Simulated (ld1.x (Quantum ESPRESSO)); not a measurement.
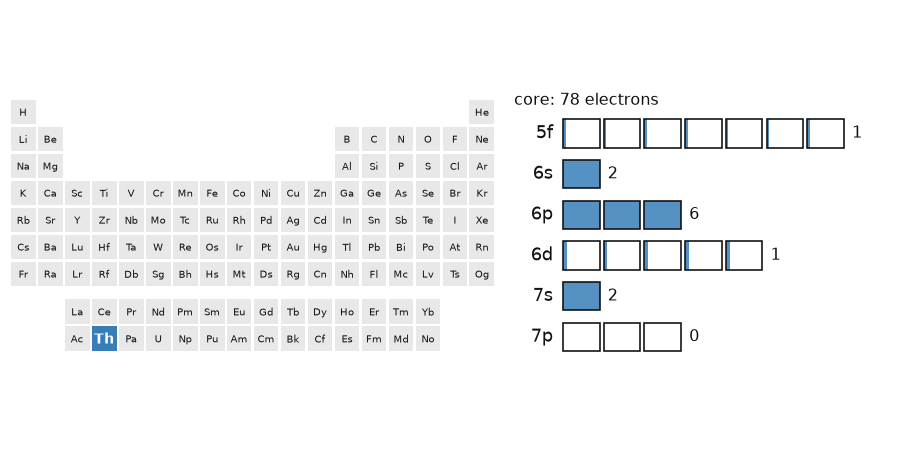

*Left, the place of thorium in the periodic table; right, the valence shells of the reference configuration: a box for each of the 2l + 1 orbitals, shaded by the share of the shell that is filled, with the electron count at the right.*

Pseudopotential generation, with input and output: Th

Thorium (Th, Z = 90), core [Xe] 4f14 5d10, reference valence 5f1 6s2 6p6 6d1 7s2 7p0, valence charge 12. Level asked for: TM potential, PBE, scalar-relativistic, made with ld1.x (Quantum ESPRESSO) 7.5.

## Input file
```
 &input
   title='Th', zed=90., rel=1, dft='PBE', iswitch=3,
   config='[Rn] 5f1 6d1 7s2 7p0',
   nld=4, rlderiv=3.00, eminld=-5.0, emaxld=5.0, deld=0.02
 /
 &inputp
   pseudotype=2, tm=.true., lloc=0,
   nlcc=.true.,
   file_pseudopw='Th.UPF', file_wfcaegen='ae.wfc', file_wfcncgen='nc.wfc', file_beta='beta', file_chi='chi'
 /
4
6P  2  1   6.00   0.00  2.60  2.60  0.0
6D  3  2   1.00   0.00  2.45  2.45  0.0
5F  4  3   1.00   0.00  2.05  2.05  0.0
6S  1  0   2.00   0.00  2.75  2.75  0.0
 &test
   configts(1)='5f1 6s2 6p6 6d1 7s2 7p0'
 /
```

Hardware: 1 CPU thread, shared host.

Command:
```bash
ld1.x < Th.in > Th.out
```

## The program's output
```
     Program LD1 v.7.5
     --------------------------- All-electron run ----------------------------

     Th
     scalar relativistic calculation

     atomic number is 90.00
     dft =PBE   lsd =0 sic =0 latt =0  beta=0.20 tr2=1.0E-14
     Exchange-correlation= PBE
                           (   1   4   3   4   0   0   0)
     mesh =1289 r(mesh) =  99.50325 a.u. xmin = -7.00 dx = 0.01250
     1 Ry =  13.60569312 eV, c = 137.03599908

     n l     nl                  e(Ry)          e(Ha)          e(eV)
     1 0     1S 1( 2.00)     -8089.2565     -4044.6283   -110059.9417
     2 0     2S 1( 2.00)     -1499.7521      -749.8760    -20405.1666
     2 1     2P 1( 6.00)     -1254.3224      -627.1612    -17065.9262
     3 0     3S 1( 2.00)      -375.6353      -187.8176     -5110.7781
     3 1     3P 1( 6.00)      -307.1464      -153.5732     -4178.9398
     4 0     4S 1( 2.00)       -94.2076       -47.1038     -1281.7603
     4 1     4P 1( 6.00)       -71.8277       -35.9138      -977.2650
     3 2     3D 1(10.00)      -245.9013      -122.9507     -3345.6580
     5 0     5S 1( 2.00)       -20.5019       -10.2509      -278.9422
     5 1     5P 1( 6.00)       -13.6961        -6.8480      -186.3443
     4 2     4D 1(10.00)       -48.6757       -24.3379      -662.2667
     6 0     6S 1( 2.00)        -3.1845        -1.5923       -43.3277
     5 2     5D 1(10.00)        -6.3896        -3.1948       -86.9355
     4 3     4F 1(14.00)       -23.8866       -11.9433      -324.9936
     6 1     6P 1( 6.00)        -1.5743        -0.7871       -21.4188
     5 3     5F 1( 1.00)        -0.0928        -0.0464        -1.2626
     6 2     6D 1( 1.00)        -0.1739        -0.0869        -2.3654
     7 0     7S 1( 2.00)        -0.2999        -0.1499        -4.0798
     7 1     7P 1( 0.00)        -0.0868        -0.0434        -1.1814

     final scf error:  8.1E-15 reached in  36 iterations

     Etot =  -52895.220065 Ry,  -26447.610032 Ha, -719676.131875 eV

     Ekin =   61731.930813 Ry,   30865.965406 Ha,  839905.706525 eV
     Encl = -133494.180972 Ry,  -66747.090486 Ha,-1816280.860006 eV
     Eh   =   19774.341101 Ry,    9887.170550 Ha,  269043.616726 eV
     Exc  =    -907.311006 Ry,    -453.655503 Ha,  -12344.595121 eV

     normalization and overlap integrals

     s(1S/1S) =  1.000000  <r> =   0.0141  <r2> =    0.0003  r(max) =   0.0084
     s(2S/2S) =  1.000000  <r> =   0.0592  <r2> =    0.0042  r(max) =   0.0498
     s(2P/2P) =  1.000000  <r> =   0.0549  <r2> =    0.0037  r(max) =   0.0423
     s(3S/3S) =  1.000000  <r> =   0.1527  <r2> =    0.0267  r(max) =   0.1405
     s(3P/3P) =  1.000000  <r> =   0.1565  <r2> =    0.0284  r(max) =   0.1441
     s(4S/4S) =  1.000000  <r> =   0.3316  <r2> =    0.1240  r(max) =   0.3167
     s(4P/4P) =  1.000000  <r> =   0.3565  <r2> =    0.1442  r(max) =   0.3371
     s(3D/3D) =  1.000000  <r> =   0.1422  <r2> =    0.0236  r(max) =   0.1165
     s(5S/5S) =  1.000000  <r> =   0.6975  <r2> =    0.5436  r(max) =   0.6621
     s(5P/5P) =  1.000000  <r> =   0.7857  <r2> =    0.6927  r(max) =   0.7318
     s(4D/4D) =  1.000000  <r> =   0.3707  <r2> =    0.1581  r(max) =   0.3371
     s(6S/6S) =  1.000000  <r> =   1.5511  <r2> =    2.6869  r(max) =   1.4193
     s(5D/5D) =  1.000000  <r> =   0.9322  <r2> =    0.9876  r(max) =   0.8396
     s(4F/4F) =  1.000000  <r> =   0.3703  <r2> =    0.1610  r(max) =   0.2975
     s(6P/6P) =  1.000000  <r> =   1.9141  <r2> =    4.1252  r(max) =   1.6908
     s(5F/5F) =  1.000000  <r> =   1.7925  <r2> =    4.3039  r(max) =   1.1767
     s(6D/6D) =  1.000000  <r> =   3.4172  <r2> =   13.9758  r(max) =   2.5541
     s(7S/7S) =  1.000000  <r> =   4.2212  <r2> =   20.1244  r(max) =   3.6244
     s(7P/7P) =  1.000000  <r> =   6.2232  <r2> =   44.3950  r(max) =   5.0794

     ------------------------ End of All-electron run ------------------------

     --------------------- Generating NC pseudopotential ---------------------

      Generating local pot.: lloc=0, matching radius rcloc =   2.7500

      Computing core charge for nlcc:

       r > 1.25 : true rho core
       r < 1.25 : rho core = a sin(br)/r    a=  14.93  b=   2.15

      Integrated core pseudo-charge :  13.03

      Wfc   6P  rcut= 2.586  Using Troullier-Martins method

      Wfc   6D  rcut= 2.460  Using Troullier-Martins method

      Wfc   5F  rcut= 2.065  Using Troullier-Martins method

     ------------------- End of pseudopotential generation -------------------

     --------------------------- All-electron run ----------------------------

     Th
     scalar relativistic calculation

     atomic number is 90.00
     dft =PBE   lsd =0 sic =0 latt =0  beta=0.20 tr2=1.0E-14
     Exchange-correlation= PBE
                           (   1   4   3   4   0   0   0)
     mesh =1289 r(mesh) =  99.50325 a.u. xmin = -7.00 dx = 0.01250
     1 Ry =  13.60569312 eV, c = 137.03599908

     n l     nl                  e(Ry)          e(Ha)          e(eV)
     1 0     1S 1( 2.00)     -8089.2565     -4044.6283   -110059.9417
     2 0     2S 1( 2.00)     -1499.7521      -749.8760    -20405.1666
     2 1     2P 1( 6.00)     -1254.3224      -627.1612    -17065.9262
     3 0     3S 1( 2.00)      -375.6353      -187.8176     -5110.7781
     3 1     3P 1( 6.00)      -307.1464      -153.5732     -4178.9398
     4 0     4S 1( 2.00)       -94.2076       -47.1038     -1281.7603
     4 1     4P 1( 6.00)       -71.8277       -35.9138      -977.2650
     3 2     3D 1(10.00)      -245.9013      -122.9507     -3345.6580
     5 0     5S 1( 2.00)       -20.5019       -10.2509      -278.9422
     5 1     5P 1( 6.00)       -13.6961        -6.8480      -186.3443
     4 2     4D 1(10.00)       -48.6757       -24.3379      -662.2667
     6 0     6S 1( 2.00)        -3.1845        -1.5923       -43.3277
     5 2     5D 1(10.00)        -6.3896        -3.1948       -86.9355
     4 3     4F 1(14.00)       -23.8866       -11.9433      -324.9936
     6 1     6P 1( 6.00)        -1.5743        -0.7871       -21.4188
     5 3     5F 1( 1.00)        -0.0928        -0.0464        -1.2626
     6 2     6D 1( 1.00)        -0.1739        -0.0869        -2.3654
     7 0     7S 1( 2.00)        -0.2999        -0.1499        -4.0798
     7 1     7P 1( 0.00)        -0.0868        -0.0434        -1.1814

     final scf error:  8.1E-15 reached in  36 iterations

     Etot =  -52895.220065 Ry,  -26447.610032 Ha, -719676.131875 eV

     Ekin =   61731.930813 Ry,   30865.965406 Ha,  839905.706525 eV
     Encl = -133494.180972 Ry,  -66747.090486 Ha,-1816280.860006 eV
     Eh   =   19774.341101 Ry,    9887.170550 Ha,  269043.616726 eV
     Exc  =    -907.311006 Ry,    -453.655503 Ha,  -12344.595121 eV

     normalization and overlap integrals

     s(1S/1S) =  1.000000  <r> =   0.0141  <r2> =    0.0003  r(max) =   0.0084
     s(2S/2S) =  1.000000  <r> =   0.0592  <r2> =    0.0042  r(max) =   0.0498
     s(2P/2P) =  1.000000  <r> =   0.0549  <r2> =    0.0037  r(max) =   0.0423
     s(3S/3S) =  1.000000  <r> =   0.1527  <r2> =    0.0267  r(max) =   0.1405
     s(3P/3P) =  1.000000  <r> =   0.1565  <r2> =    0.0284  r(max) =   0.1441
     s(4S/4S) =  1.000000  <r> =   0.3316  <r2> =    0.1240  r(max) =   0.3167
     s(4P/4P) =  1.000000  <r> =   0.3565  <r2> =    0.1442  r(max) =   0.3371
     s(3D/3D) =  1.000000  <r> =   0.1422  <r2> =    0.0236  r(max) =   0.1165
     s(5S/5S) =  1.000000  <r> =   0.6975  <r2> =    0.5436  r(max) =   0.6621
     s(5P/5P) =  1.000000  <r> =   0.7857  <r2> =    0.6927  r(max) =   0.7318
     s(4D/4D) =  1.000000  <r> =   0.3707  <r2> =    0.1581  r(max) =   0.3371
     s(6S/6S) =  1.000000  <r> =   1.5511  <r2> =    2.6869  r(max) =   1.4193
     s(5D/5D) =  1.000000  <r> =   0.9322  <r2> =    0.9876  r(max) =   0.8396
     s(4F/4F) =  1.000000  <r> =   0.3703  <r2> =    0.1610  r(max) =   0.2975
     s(6P/6P) =  1.000000  <r> =   1.9141  <r2> =    4.1252  r(max) =   1.6908
     s(5F/5F) =  1.000000  <r> =   1.7925  <r2> =    4.3039  r(max) =   1.1767
     s(6D/6D) =  1.000000  <r> =   3.4172  <r2> =   13.9758  r(max) =   2.5541
     s(7S/7S) =  1.000000  <r> =   4.2212  <r2> =   20.1244  r(max) =   3.6244
     s(7P/7P) =  1.000000  <r> =   6.2232  <r2> =   44.3950  r(max) =   5.0794

     ------------------------ End of All-electron run ------------------------

     Computing logarithmic derivative in   2.98608

       Warning: n=4, l=3 expected 0 nodes, found 1
       Setting wfc to zero for this iteration
       (This warning will only be printed once per wavefunction)

       Warning: n=1, l=0 expected 0 nodes, found 1
       Setting wfc to zero for this iteration
       (This warning will only be printed once per wavefunction)

       Warning: n=2, l=1 expected 0 nodes, found 1
       Setting wfc to zero for this iteration
       (This warning will only be printed once per wavefunction)

       Warning: n=2, l=0 expected 1 nodes, found 0
       Setting wfc to zero for this iteration
       (This warning will only be printed once per wavefunction)

       Warning: n=3, l=2 expected 0 nodes, found 2
       Setting wfc to zero for this iteration
       (This warning will only be printed once per wavefunction)

     Message from routine run_pseudo:
     Warning: convergence not achieved

       Warning: n=3, l=1 expected 1 nodes, found 2
       Setting wfc to zero for this iteration
       (This warning will only be printed once per wavefunction)

     Computing logarithmic derivative in   2.98608
     Computing the partial wave expansion
       no projector for channel:   0
     R is outside the sphere for l=    1 j= 0.00
     R is outside the sphere for l=    2 j= 0.00
     R is outside the sphere for l=    3 j= 0.00

     ---------------------- Testing the pseudopotential ----------------------

     Th
     scalar relativistic calculation

     atomic number is 90.00   valence charge is 12.00
     dft =PBE   lsd =0 sic =0 latt =0  beta=0.20 tr2=1.0E-14
     mesh =1289 r(mesh) =  99.50325 xmin = -7.00 dx = 0.01250

     n l     nl             e AE (Ry)        e PS (Ry)    De AE-PS (Ry)
     4 3     5F   1( 1.00)       -0.09280       -0.00000       -0.09280  !
     1 0     6S   1( 2.00)       -3.18453       -0.00000       -3.18453  !
     2 1     6P   1( 6.00)       -1.57426       -0.00015       -1.57410  !
     3 2     6D   1( 1.00)       -0.17385       -0.00000       -0.17385  !
     2 0     7S   1( 2.00)       -0.29986       -0.00000       -0.29986  !
     3 1     7P   1( 0.00)       -0.08683       -0.08683        0.00000

     eps = 9.6E-02  iter =201

     Etot =  -52895.220065 Ry,  -26447.610032 Ha, -719676.131875 eV
     Etotps =   -22.794085 Ry,     -11.397042 Ha,    -310.129321 eV

     Ekin =      25.756358 Ry,      12.878179 Ha,     350.433101 eV
     Encl =     -29.607172 Ry,     -14.803586 Ha,    -402.826103 eV
     Ehrt =       4.198732 Ry,       2.099366 Ha,      57.126655 eV
     Ecxc =     -23.142002 Ry,     -11.571001 Ha,    -314.862974 eV
     (Ecc =     -18.818259 Ry,      -9.409130 Ha,    -256.035460 eV)

     ---------------------- End of pseudopotential test ----------------------
```

## What the run reported

| quantity | value |
| --- | --- |
| outcome | not converged |
| wall time | 2.4 s |

## What went wrong

The pseudo-atom did not reach self-consistency.
